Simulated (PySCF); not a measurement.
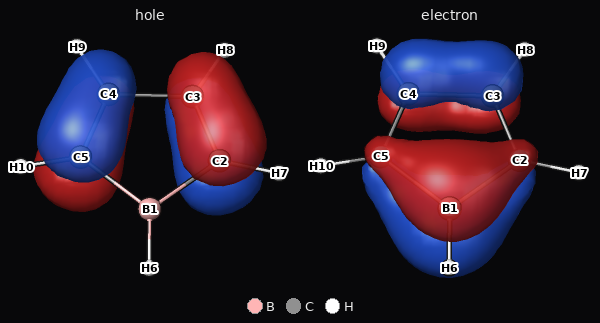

Figure. C4H5B, SMILES `B1C=CC=C1`. Leading natural transition orbital pair of S₁ (TDA singlet states); the surfaces enclose about 70 % of each orbital's density.

Level of theory: PBE0/aug-cc-pVDZ (PySCF), at a geometry from GFN2-xTB. No frequency check shows the geometry to be a minimum.

**Give its energy and the atoms that hole and electron lie on.**

2.43 eV (511 nm), f = 0.005; the leading pair carries 99 %; hole on C2 and C5 (26 % each) and C3 and C4 (18 % each), electron on B1 (38 %), C3 and C4 (14 % each) and C2 and C5 (11 % each); their centroids lie 0.6 Å apart. In canonical orbitals it is mainly HOMO → LUMO (98 %). The HOMO–LUMO gap is 3.59 eV.

Time and hardware: the PySCF run behind this (10 atoms in its input) needed 6.3 min on one thread of Arm Neoverse N1. The host was shared with other jobs, which can slow a run.
